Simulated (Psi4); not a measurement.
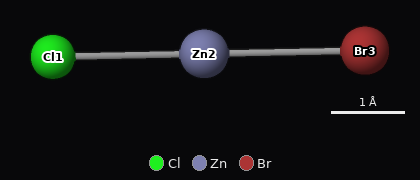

**Figure 1.** The structure (ball-and-stick view, seen at an oblique angle; atoms are numbered from 1 in the order of the input). Sticks mark near contacts.

## Run report: ZnBrCl, single-point calculation

- system: ZnBrCl, SMILES [Cl][Zn][Br]
- method: MP2/def2-QZVPP, RHF (Psi4 1.11)

The geometry was optimised with PBE0/def2-TZVP.

**Input file (brclzn.dat)**
```
memory 3300 MB

molecule mol {
  Cl     1.281630     2.173960     0.958570
  Zn     0.623500     0.276840     0.387440
  Br    -0.077670    -1.739700    -0.220530
  symmetry c1
}

set globals {
  scf_type df
  num_frozen_docc 19
}

e, wfn = energy("mp2/def2-QZVPP", return_wfn=True)
```

Launch command:
```bash
psi4 brclzn.dat brclzn.out -n 2
```

**Output**
```
Psi4 1.11 release

   => Loading Basis Set <=

    Name: DEF2-QZVPP
    Role: ORBITAL
    Keyword: BASIS

         ---------------------------------------------------------
                                   SCF
                              RHF Reference
                        2 Threads,   3147 MiB Core
         ---------------------------------------------------------

  ==> Geometry <==

    Molecular point group: c1
    Full point group: Cs

    Geometry (in Angstrom), charge = 0, multiplicity = 1:

       Center              X                  Y                   Z               Mass
    ------------   -----------------  -----------------  -----------------  -----------------
         CL           1.087286079112     2.430185184538     0.000000000000    34.968852682000
         ZN           0.235220103453     0.524306793526     0.000000000000    63.929142010000
         BR          -0.672322399768    -1.501542921099    -0.000000000000    78.918337600000

  Running in c1 symmetry.

  Rotational constants: A = 666264.82802  B =      0.03493  C =      0.03493 [cm^-1]
  Rotational constants: A = 19974117047.22994  B =   1047.25666  C =   1047.25660 [MHz]
  Nuclear repulsion =  452.672996820671187

  Charge       = 0
  Multiplicity = 1
  Electrons    = 82
  Nalpha       = 41
  Nbeta        = 41

  ==> Algorithm <==

  SCF Algorithm Type is DF.
  DIIS enabled.
  MOM disabled.
  Fractional occupation disabled.
  Guess Type is SAD.
  Energy threshold   = 1.00e-08
  Density threshold  = 1.00e-08
  Integral threshold = 1.00e-12

  ==> Primary Basis <==

  Basis Set: DEF2-QZVPP
    Blend: DEF2-QZVPP
    Number of shells: 77
    Number of basis functions: 259
    Number of Cartesian functions: 326
    Spherical Harmonics?: true
    Max angular momentum: 4

   => Loading Basis Set <=

    Name: (DEF2-QZVPP AUX)
    Role: JKFIT
    Keyword: DF_BASIS_SCF

  ==> Integral Setup <==

  DFHelper Memory: AOs need 0.314 GiB; user supplied 2.305 GiB.
  SCF_SUBTYPE=INCORE selected. In-core MEM_DF algorithm will be used.
  Using in-core AOs.

  ==> MemDFJK: Density-Fitted J/K Matrices <==

    J tasked:                   Yes
    K tasked:                   Yes
    wK tasked:                   No
    Memory [MiB]:              2360
    Algorithm:                 Core
    Schwarz Cutoff:           1E-12
    Mask sparsity (%):      11.6874
    Fitting Condition:        1E-10

   => Auxiliary Basis Set <=

  Basis Set: (DEF2-QZVPP AUX)
    Blend: DEF2-UNIVERSAL-JKFIT
    Number of shells: 156
    Number of basis functions: 658
    Number of Cartesian functions: 903
    Spherical Harmonics?: true
    Max angular momentum: 6

  Minimum eigenvalue in the overlap matrix is 4.1286055709E-04.
  Reciprocal condition number of the overlap matrix is 7.3848731004E-05.
    Using symmetric orthogonalization.

  ==> Pre-Iterations <==

  SCF Guess: Superposition of Atomic Densities via on-the-fly atomic UHF (no occupation information).

   -------------------------
    Irrep   Nso     Nmo
   -------------------------
     A        259     259
   -------------------------
    Total     259     259
   -------------------------

  ==> Iterations <==

                           Total Energy        Delta E     RMS |[F,P]|

   @DF-RHF iter SAD: -4804.39172586270797   -4.80439e+03   0.00000e+00
   @DF-RHF iter   1: -4807.72967304714621   -3.33795e+00   1.52024e-02 DIIS/ADIIS
   @DF-RHF iter   2: -4764.39091716864186    4.33388e+01   3.45367e-02 DIIS/ADIIS
   @DF-RHF iter   3: -4809.45494592902196   -4.50640e+01   5.16292e-03 DIIS/ADIIS
   @DF-RHF iter   4: -4809.91215530523550   -4.57209e-01   2.16391e-03 DIIS/ADIIS
   @DF-RHF iter   5: -4809.96650114324257   -5.43458e-02   2.26056e-04 DIIS/ADIIS
   @DF-RHF iter   6: -4809.96782039312984   -1.31925e-03   6.26115e-05 DIIS
   @DF-RHF iter   7: -4809.96800439214803   -1.83999e-04   3.32914e-05 DIIS
   @DF-RHF iter   8: -4809.96805264997693   -4.82578e-05   8.37375e-06 DIIS
   @DF-RHF iter   9: -4809.96805777413647   -5.12416e-06   1.95021e-06 DIIS
   @DF-RHF iter  10: -4809.96805810129172   -3.27155e-07   6.68348e-07 DIIS
   @DF-RHF iter  11: -4809.96805812677576   -2.54840e-08   1.64206e-07 DIIS
   @DF-RHF iter  12: -4809.96805812870389   -1.92813e-09   4.21034e-08 DIIS
   @DF-RHF iter  13: -4809.96805812882940   -1.25510e-10   9.28724e-09 DIIS
  Energy and wave function converged.

  ==> Post-Iterations <==

    Orbital Energies [Eh]
    ---------------------

    Doubly Occupied:

       1A   -490.017774     2A   -353.395597     3A   -104.820853
       4A    -65.158404     5A    -58.513317     6A    -58.512836
       7A    -58.512836     8A    -44.452410     9A    -39.018272
      10A    -39.018272    11A    -39.014293    12A    -10.546835
      13A     -9.830975    14A     -8.013622    15A     -8.012638
      16A     -8.012638    17A     -7.440332    18A     -7.437317
      19A     -7.437317    20A     -5.730729    21A     -3.936482
      22A     -3.936482    23A     -3.935945    24A     -3.182634
      25A     -3.181086    26A     -3.181086    27A     -3.177444
      28A     -3.177444    29A     -1.077134    30A     -1.005440
      31A     -0.882590    32A     -0.882590    33A     -0.881998
      34A     -0.881998    35A     -0.863180    36A     -0.520745
      37A     -0.475653    38A     -0.464501    39A     -0.464501
      40A     -0.427267    41A     -0.427267

    Virtual:

      42A      0.033544    43A      0.056532    44A      0.056532
      45A      0.100731    46A      0.140615    47A      0.151863
      48A      0.151864    49A      0.200862    50A      0.200862
      51A      0.207031    52A      0.256345    53A      0.287419
      54A      0.287419    55A      0.310422    56A      0.310422
      57A      0.353582    58A      0.353582    59A      0.389724
      60A      0.438952    61A      0.461530    62A      0.473462
      63A      0.473462    64A      0.495722    65A      0.539248
      66A      0.539248    67A      0.575703    68A      0.575703
      69A      0.648569    70A      0.648569    71A      0.675753
      72A      0.676053    73A      0.676053    74A      0.729557
      75A      0.729557    76A      0.778789    77A      0.838878
      78A      0.927147    79A      0.927148    80A      0.937283
      81A      0.937283    82A      0.969449    83A      0.990397
      84A      0.990397    85A      1.187143    86A      1.218232
      87A      1.218232    88A      1.238463    89A      1.238463
      90A      1.254170    91A      1.299874    92A      1.299874
      93A      1.345626    94A      1.345626    95A      1.367547
      96A      1.367946    97A      1.367956    98A      1.450688
      99A      1.450688   100A      1.543006   101A      1.543007
     102A      1.574306   103A      1.574306   104A      1.583074
     105A      1.714289   106A      1.714289   107A      1.719694
     108A      1.719701   109A      1.727374   110A      1.779860
     111A      1.779860   112A      1.843878   113A      1.978131
     114A      1.978131   115A      2.081468   116A      2.081469
     117A      2.126584   118A      2.194912   119A      2.252428
     120A      2.277153   121A      2.277153   122A      2.328812
     123A      2.328813   124A      2.492103   125A      2.625012
     126A      2.625012   127A      2.658673   128A      2.994499
     129A      2.994499   130A      2.994811   131A      2.994811
     132A      3.010670   133A      3.010670   134A      3.013548
     135A      3.013548   136A      3.024566   137A      3.024566
     138A      3.055962   139A      3.088232   140A      3.088232
     141A      3.090663   142A      3.090663   143A      3.210586
     144A      3.210586   145A      3.214262   146A      3.360068
     147A      3.360068   148A      3.525391   149A      3.525392
     150A      3.594413   151A      3.617548   152A      3.617548
     153A      3.772806   154A      3.772806   155A      3.797278
     156A      3.962382   157A      3.962382   158A      3.969525
     159A      3.969525   160A      3.993263   161A      3.993263
     162A      4.110934   163A      4.110936   164A      4.111281
     165A      4.220083   166A      4.320375   167A      4.330988
     168A      4.330988   169A      4.332866   170A      4.332866
     171A      4.372261   172A      4.372261   173A      4.414719
     174A      4.414719   175A      4.684343   176A      4.808991
     177A      4.808991   178A      4.916164   179A      5.410289
     180A      5.483628   181A      5.483628   182A      5.624268
     183A      5.624268   184A      5.816499   185A      6.608057
     186A      6.608057   187A      6.755605   188A      6.755606
     189A      7.271129   190A      8.396483   191A      8.582068
     192A      8.582068   193A      8.586999   194A      8.586999
     195A      8.598034   196A      8.598034   197A      8.599891
     198A      8.599891   199A      8.645917   200A      8.645917
     201A      8.684665   202A      8.684665   203A      8.747571
     204A      8.792107   205A      8.792107   206A      9.011860
     207A      9.322215   208A     10.008856   209A     10.008856
     210A     10.030741   211A     10.030741   212A     10.105774
     213A     10.105774   214A     10.145084   215A     11.308590
     216A     11.308590   217A     11.405171   218A     11.405171
     219A     11.653510   220A     14.351323   221A     14.461086
     222A     14.461086   223A     14.907970   224A     25.074632
     225A     25.074632   226A     25.106950   227A     25.106950
     228A     25.194340   229A     25.194340   230A     25.363698
     231A     28.711510   232A     28.711510   233A     28.717262
     234A     28.717262   235A     28.723536   236A     28.723536
     237A     28.750123   238A     28.750123   239A     28.788910
     240A     29.734298   241A     30.051526   242A     35.575276
     243A     35.575276   244A     35.585899   245A     35.585899
     246A     35.624023   247A     35.624023   248A     35.646411
     249A     43.299317   250A     43.299317   251A     43.345582
     252A     48.253008   253A     96.568856   254A    100.145994
     255A    160.587416   256A    325.097899   257A    530.312148
     258A   1011.618498   259A   1827.948612

    Final Occupation by Irrep:
              A
    DOCC [    41 ]
    NA   [    41 ]
    NB   [    41 ]

  @DF-RHF Final Energy: -4809.96805812882940

   => Energetics <=

    Nuclear Repulsion Energy =            452.6729968206711874
    One-Electron Energy =               -7605.5606560715032174
    Two-Electron Energy =                2342.9196011220033142
    Total Energy =                      -4809.9680581288284884

Computation Completed

Properties will be evaluated at   0.000000,   0.000000,   0.000000 [a0]

Properties computed using the SCF density matrix

 Multipole Moments:

 ------------------------------------------------------------------------------------
     Multipole            Electronic (a.u.)      Nuclear  (a.u.)        Total (a.u.)
 ------------------------------------------------------------------------------------

 L = 1.  Multiply by 2.5417464519 to convert [e a0] to [Debye]
 Dipole X            :         -3.8279851            3.7968046           -0.0311805
 Dipole Y            :         -8.5544740            8.4817517           -0.0727224
 Dipole Z            :         -0.0000000            0.0000000            0.0000000
 Magnitude           :                                                    0.0791250

 ------------------------------------------------------------------------------------

	total time  =          7 seconds =       0.12 minutes

  //>>>>>>>>>>>>>>>>>>>>>>>>>>>>>>>>>>>//
  //               DFMP2               //
  //<<<<<<<<<<<<<<<<<<<<<<<<<<<<<<<<<<<//

   => Loading Basis Set <=

    Name: (DEF2-QZVPP AUX)
    Role: RIFIT
    Keyword: DF_BASIS_MP2

	 --------------------------------------------------------
	                          DF-MP2
	      2nd-Order Density-Fitted Moller-Plesset Theory
	              RMP2 Wavefunction,   2 Threads

	 --------------------------------------------------------

   => Auxiliary Basis Set <=

  Basis Set: (DEF2-QZVPP AUX)
    Blend: DEF2-QZVPP-RI
    Number of shells: 161
    Number of basis functions: 781
    Number of Cartesian functions: 1141
    Spherical Harmonics?: true
    Max angular momentum: 6

	 --------------------------------------------------------
	                 NBF =   259, NAUX =   781
	 --------------------------------------------------------
	   CLASS    FOCC     OCC    AOCC    AVIR     VIR    FVIR
	   PAIRS      19      41      22     218     218       0
	 --------------------------------------------------------

	-----------------------------------------------------------
	 ==================> DF-MP2 Energies <====================
	-----------------------------------------------------------
	 Reference Energy          =   -4809.9680581288293979 [Eh]
	 Singles Energy            =      -0.0000000000000000 [Eh]
	 Same-Spin Energy          =      -0.5464710990957818 [Eh]
	 Opposite-Spin Energy      =      -1.1164157250402869 [Eh]
	 Correlation Energy        =      -1.6628868241360686 [Eh]
	 Total Energy              =   -4811.6309449529653648 [Eh]
	-----------------------------------------------------------
	 ================> DF-SCS-MP2 Energies <==================
	-----------------------------------------------------------
	 SCS Same-Spin Scale       =       0.3333333333333333 [-]
	 SCS Opposite-Spin Scale   =       1.2000000000000000 [-]
	 SCS Same-Spin Energy      =      -0.1821570330319273 [Eh]
	 SCS Opposite-Spin Energy  =      -1.3396988700483441 [Eh]
	 SCS Correlation Energy    =      -1.5218559030802714 [Eh]
	 SCS Total Energy          =   -4811.4899140319093931 [Eh]
	-----------------------------------------------------------

	total time  =          3 seconds =       0.05 minutes

    Psi4 run time: 0:00:09.46
```

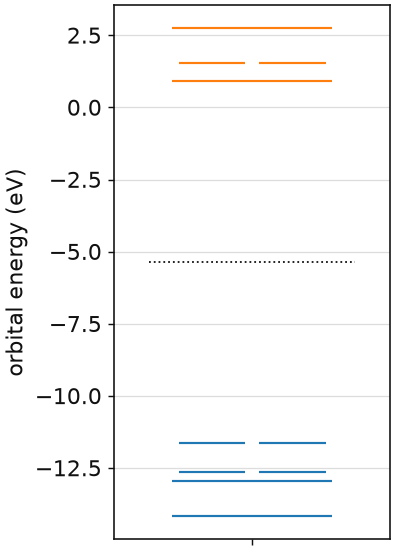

**Figure 2.** Orbital energies near the frontier (SCF reference); the dotted line parts filled from empty levels, and levels within 0.02 eV of each other stand side by side. Highest filled −11.63 eV, lowest empty 0.91 eV, 12.54 eV apart.

**Key numbers**

```csv
quantity,value
outcome,converged
total energy,−4811.630945 hartree
SCF energy,−4809.968058 hartree
MP2 energy,−4811.630945 hartree
correlation energy,−1.662887 hartree
basis functions,259
HOMO of the SCF reference,−11.63 eV
LUMO of the SCF reference,0.91 eV
hardware,"2 threads of Intel Xeon @ 2.50GHz (Skylake/Cascade Lake), 176 GiB of memory available, shared host"
wall time,11 s (CPU time 21 s)
peak memory,0.77 GiB
```
